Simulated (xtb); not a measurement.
# Frequency calculation of C₆H₂MoO₆ (part 1 of 2)

System: C₆H₂MoO₆ (Mo(C(OH)H)(CO)5).
Method: GFN2-xTB (xtb 6.7.1).

The geometry was optimised with GFN2-xTB.

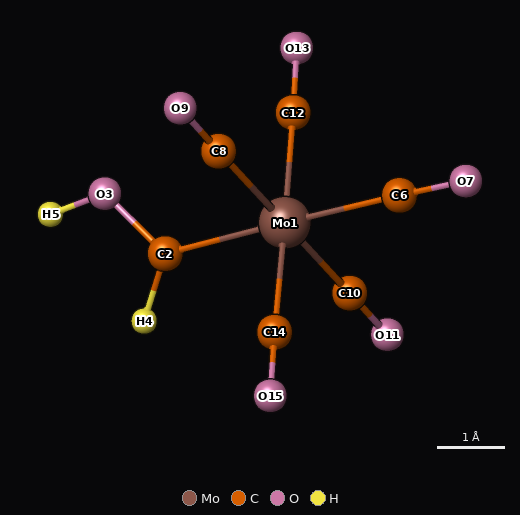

Figure 1. The structure (ball-and-stick view, seen at a tilt; atoms are numbered from 1 in the order of the input). Sticks mark near contacts.

**The input (start.xyz)**
```
15
start
Mo    -0.05229500    -0.05726500    -0.42015900
C     -0.06528000    -0.06387900     1.65088000
O      0.67541600     0.73849800     2.35259600
H     -0.68035200    -0.72814700     2.29714400
H      0.60577800     0.66314200     3.32495600
C     -0.06097700    -0.07595500    -2.39834800
O     -0.08038800    -0.10319700    -3.53607600
C      1.92126500    -0.01159700    -0.39318500
O      3.05574300     0.05250100    -0.36867700
C     -2.02413800    -0.07793600    -0.42466200
O     -3.16148700    -0.10833000    -0.43319800
C      0.00340600     1.91612400    -0.40169100
O      0.07257600     3.05040700    -0.38968800
C     -0.08553500    -2.02866100    -0.42173200
O     -0.12374200    -3.16568600    -0.43815100
```

**File .CHRG**
```
0
```

**File .UHF**
```
0
```

**File xtb.inp**
```
$hess
   sccacc=100
$end
```

Machine: 1 thread of Intel Xeon @ 2.50GHz (Skylake/Cascade Lake), 189 GiB of memory available, shared host.

Run as:
```bash
xtb start.xyz --hess --gfn 2 --input xtb.inp > xtb.out 2> xtb.err
```

**What the program printed**
```
* xtb version 6.7.1
   ID    Z sym.   atoms
    1   42 Mo     1
    2    6 C      2, 6, 8, 10, 12, 14
    3    8 O      3, 7, 9, 11, 13, 15
    4    1 H      4, 5

           -------------------------------------------------
          |                Calculation Setup                |
           -------------------------------------------------

          program call               : xtb start.xyz --hess --gfn 2 --input xtb.inp
          coordinate file            : start.xyz
          omp threads                :                     1

           -------------------------------------------------
          |                 G F N 2 - x T B                 |
           -------------------------------------------------

      * Hamiltonian:
        H0-scaling (s, p, d)           1.850000    2.230000    2.230000
        zeta-weighting                 0.500000
      * Dispersion:
        s8                             2.700000
        a1                             0.520000
        a2                             5.000000
        s9                             5.000000
      * Repulsion:
        kExp                           1.500000    1.000000
        rExp                           1.000000
      * Coulomb:
        alpha                          2.000000
        third order                    shell-resolved
        anisotropic                    true
        a3                             3.000000
        a5                             4.000000
        cn-shift                       1.200000
        cn-exp                         4.000000
        max-rad                        5.000000

          ...................................................
          :                      SETUP                      :
          :.................................................:
          :  # basis functions                  60          :
          :  # atomic orbitals                  59          :
          :  # shells                           29          :
          :  # electrons                        68          :
          :  max. iterations                   250          :
          :  Hamiltonian                  GFN2-xTB          :
          :  restarted?                      false          :
          :  GBSA solvation                  false          :
          :  PC potential                    false          :
          :  electronic temp.          300.0000000     K    :
          :  accuracy                    1.0000000          :
          :  -> integral cutoff          0.2500000E+02      :
          :  -> integral neglect         0.1000000E-07      :
          :  -> SCF convergence          0.1000000E-05 Eh   :
          :  -> wf. convergence          0.1000000E-03 e    :
          :  Broyden damping             0.4000000          :
          :  net charge                          0          :
          :  unpaired electrons                  0          :
          ...................................................

 iter      E             dE          RMSdq      gap      omega  full diag
   1    -39.3469216 -0.393469E+02  0.141E+01    3.58       0.0  T
   2    -39.5428157 -0.195894E+00  0.996E+00    0.57       1.0  T
   3    -40.7025029 -0.115969E+01  0.554E+00    2.75       1.0  T
   4    -40.7503254 -0.478226E-01  0.427E+00    1.96       1.0  T
   5    -40.7318698  0.184556E-01  0.200E+00    1.42       1.0  T
   6    -40.7669224 -0.350525E-01  0.956E-01    2.06       1.0  T
   7    -40.7699382 -0.301579E-02  0.601E-01    2.00       1.0  T
   8    -40.7720599 -0.212179E-02  0.203E-01    1.87       1.0  T
   9    -40.7721410 -0.810282E-04  0.146E-01    1.85       1.0  T
  10    -40.7721758 -0.348209E-04  0.684E-02    1.86       1.0  T
  11    -40.7721868 -0.110059E-04  0.443E-02    1.86       1.0  T
  12    -40.7721929 -0.610567E-05  0.193E-02    1.86       1.3  T
  13    -40.7721939 -0.103527E-05  0.806E-03    1.86       3.2  T
  14    -40.7721943 -0.347151E-06  0.341E-03    1.86       7.6  T
  15    -40.7721943 -0.430906E-07  0.115E-03    1.86      22.5  T
  16    -40.7721943 -0.480794E-08  0.911E-04    1.86      28.4  T
  17    -40.7721943 -0.661187E-08  0.322E-04    1.86      80.2  T

   *** convergence criteria satisfied after 17 iterations ***

         #    Occupation            Energy/Eh            Energy/eV
      -------------------------------------------------------------
         1        2.0000           -0.7765633             -21.1314
       ...           ...                  ...                  ...
        28        2.0000           -0.4832242             -13.1492
        29        2.0000           -0.4797025             -13.0534
        30        2.0000           -0.4776207             -12.9967
        31        2.0000           -0.4292841             -11.6814
        32        2.0000           -0.3892053             -10.5908
        33        2.0000           -0.3863532             -10.5132
        34        2.0000           -0.3784865             -10.2991 (HOMO)
        35                         -0.3101469              -8.4395 (LUMO)
        36                         -0.2770573              -7.5391
        37                         -0.2754808              -7.4962
        38                         -0.2670062              -7.2656
        39                         -0.2656484              -7.2287
       ...                                ...                  ...
        59                          0.9080056              24.7081
      -------------------------------------------------------------
                  HL-Gap            0.0683396 Eh            1.8596 eV
             Fermi-level           -0.3443167 Eh           -9.3693 eV

 SCC (total)                   0 d,  0 h,  0 min,  0.062 sec
 SCC setup                      ...        0 min,  0.000 sec (  0.465%)
 Dispersion                     ...        0 min,  0.000 sec (  0.464%)
 classical contributions        ...        0 min,  0.000 sec (  0.092%)
 integral evaluation            ...        0 min,  0.007 sec ( 10.855%)
 iterations                     ...        0 min,  0.038 sec ( 61.456%)
 molecular gradient             ...        0 min,  0.016 sec ( 25.973%)
 printout                       ...        0 min,  0.000 sec (  0.630%)

         :::::::::::::::::::::::::::::::::::::::::::::::::::::
         ::                     SUMMARY                     ::
         :::::::::::::::::::::::::::::::::::::::::::::::::::::
         :: total energy             -40.320941357717 Eh    ::
         :: gradient norm              0.000172751546 Eh/a0 ::
         :: HOMO-LUMO gap              1.859616011057 eV    ::
         ::.................................................::
         :: SCC energy               -40.772065659764 Eh    ::
         :: -> isotropic ES            0.033991142583 Eh    ::
         :: -> anisotropic ES          0.007048399374 Eh    ::
         :: -> anisotropic XC          0.007569622506 Eh    ::
         :: -> dispersion             -0.017744104980 Eh    ::
         :: repulsion energy           0.451124302047 Eh    ::
         :: add. restraining           0.000000000000 Eh    ::
         :: total charge               0.000000000000 e     ::
         :::::::::::::::::::::::::::::::::::::::::::::::::::::

           -------------------------------------------------
          |                Numerical Hessian                |
           -------------------------------------------------
step length          :   0.00500
SCC accuracy         : 100.00000
Hessian scale factor :   1.00000
frozen atoms in %    :   0.00000    0
RMS gradient         :   0.00017
estimated CPU  time      0.03 min

writing file <hessian>.

 projected vibrational frequencies (cm⁻¹)
eigval :       -0.00    -0.00    -0.00    -0.00     0.00     0.00
eigval :       24.90    44.32    46.89    51.44    52.36    56.83
eigval :       58.61    60.70    87.16   105.57   250.84   269.10
eigval :      300.22   351.73   417.23   418.71   432.63   443.89
eigval :      451.47   453.65   467.91   480.40   487.31   517.73
eigval :      540.99   582.79   595.02   614.89   903.83  1200.29
eigval :     1289.76  1406.20  2081.28  2089.54  2096.80  2102.17
eigval :     2143.53  2734.35  3266.01
           -------------------------------------------------
          |                Property Printout                |
           -------------------------------------------------

    * Orbital Energies and Occupations

         #    Occupation            Energy/Eh            Energy/eV
      -------------------------------------------------------------
         1        2.0000           -0.7765630             -21.1314
       ...           ...                  ...                  ...
        22        2.0000           -0.5893367             -16.0367
        23        2.0000           -0.5892156             -16.0334
        24        2.0000           -0.5743130             -15.6279
        25        2.0000           -0.5506262             -14.9833
        26        2.0000           -0.5260690             -14.3151
        27        2.0000           -0.4844588             -13.1828
        28        2.0000           -0.4832241             -13.1492
        29        2.0000           -0.4797020             -13.0534
        30        2.0000           -0.4776202             -12.9967
        31        2.0000           -0.4292871             -11.6815
        32        2.0000           -0.3892065             -10.5908
        33        2.0000           -0.3863536             -10.5132
        34        2.0000           -0.3784871             -10.2992 (HOMO)
        35                         -0.3101503              -8.4396 (LUMO)
        36                         -0.2770571              -7.5391
        37                         -0.2754805              -7.4962
        38                         -0.2670059              -7.2656
        39                         -0.2656481              -7.2287
        40                         -0.2536800              -6.9030
        41                         -0.2518852              -6.8541
        42                         -0.2447603              -6.6603
        43                         -0.1734776              -4.7206
        44                         -0.1645377              -4.4773
        45                         -0.1491394              -4.0583
       ...                                ...                  ...
        59                          0.9080060              24.7081
      -------------------------------------------------------------
                  HL-Gap            0.0683368 Eh            1.8595 eV
             Fermi-level           -0.3443187 Eh           -9.3694 eV

     #   Z          covCN         q      C6AA      α(0)
     1  42 Mo       5.557    -0.407   429.637    42.632
     2   6 C        2.692     0.090    25.978     8.341
     3   8 O        1.674    -0.254    18.218     5.762
     4   1 H        0.921     0.028     2.613     2.528
     5   1 H        0.803     0.313     0.685     1.300
     6   6 C        1.777     0.179    26.928     8.389
     7   8 O        0.859    -0.135    17.042     5.535
     8   6 C        1.777     0.186    26.785     8.366
     9   8 O        0.859    -0.133    17.010     5.530
    10   6 C        1.777     0.178    26.959     8.393
    11   8 O        0.859    -0.137    17.065     5.539
    12   6 C        1.777     0.185    26.794     8.368
    13   8 O        0.859    -0.133    17.012     5.530
    14   6 C        1.777     0.177    26.988     8.398
    15   8 O        0.859    -0.137    17.075     5.540

 Mol. C6AA /au·bohr⁶  :       6159.751342
 Mol. C8AA /au·bohr⁸  :     255597.174046
 Mol. α(0) /au        :        130.150533

Wiberg/Mayer (AO) data.
largest (>0.10) Wiberg bond orders for each atom

 ---------------------------------------------------------------------------
     #   Z sym  total        # sym  WBO       # sym  WBO       # sym  WBO
 ---------------------------------------------------------------------------
     1  42 Mo   7.130 --     6 C    1.036    14 C    1.026    10 C    1.025
                            12 C    1.014     8 C    1.013     2 C    0.965
                             7 O    0.188    15 O    0.179    11 O    0.178
                            13 O    0.173     9 O    0.172     3 O    0.114
     2   6 C    3.551 --     3 O    1.363     1 Mo   0.965     4 H    0.941
     3   8 O    2.403 --     2 C    1.363     5 H    0.865     1 Mo   0.114
     4   1 H    0.998 --     2 C    0.941
     5   1 H    0.900 --     3 O    0.865
     6   6 C    3.557 --     7 O    2.239     1 Mo   1.036
     7   8 O    2.534 --     6 C    2.239     1 Mo   0.188
     8   6 C    3.537 --     9 O    2.257     1 Mo   1.013
     9   8 O    2.532 --     8 C    2.257     1 Mo   0.172
    10   6 C    3.545 --    11 O    2.246     1 Mo   1.025
    11   8 O    2.528 --    10 C    2.246     1 Mo   0.178
    12   6 C    3.536 --    13 O    2.257     1 Mo   1.014
    13   8 O    2.532 --    12 C    2.257     1 Mo   0.173
    14   6 C    3.544 --    15 O    2.245     1 Mo   1.026
    15   8 O    2.527 --    14 C    2.245     1 Mo   0.179
 ---------------------------------------------------------------------------

Topologies differ in total number of bonds
Writing topology from bond orders to xtbtopo.mol
```

Timing: the xtb run behind this (15 atoms in its input) took 2.6 s (wall time) on one thread of Intel Xeon at 2.5 GHz (Skylake/Cascade Lake). The machine was shared, so the time is rough.
